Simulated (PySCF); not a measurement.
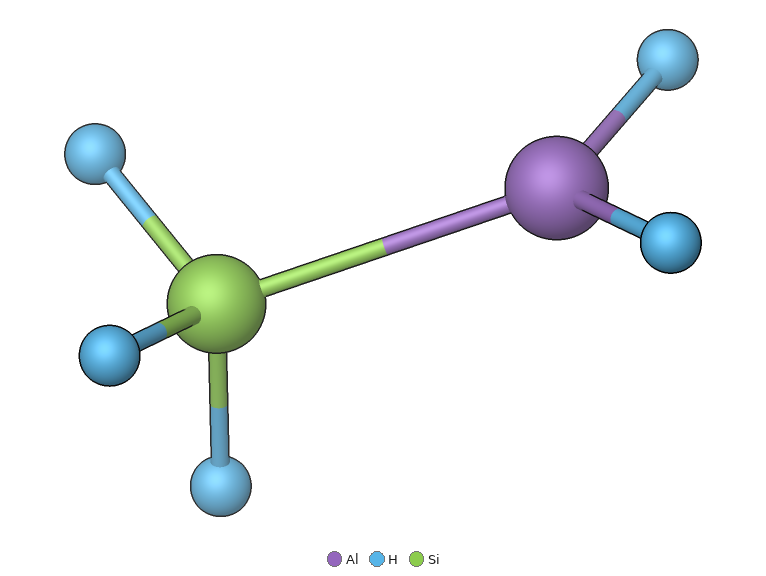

Computed geometry: PBE0-D4/def2-TZVP optimisation. No frequency run is at hand to confirm it as a minimum. Properties computed with RKS PBE-D4/def2-TZVPP, density fitting (PySCF 2.14.0).

What does the calculation give?

The species is AlH5Si.
- dispersion correction: −9.8 kJ/mol

A run of the PBE-D4/def2-TZVPP calculation behind this (7 atoms in its input) took 4.6 s on 4 threads of Arm Neoverse V2. The host was shared with other jobs.
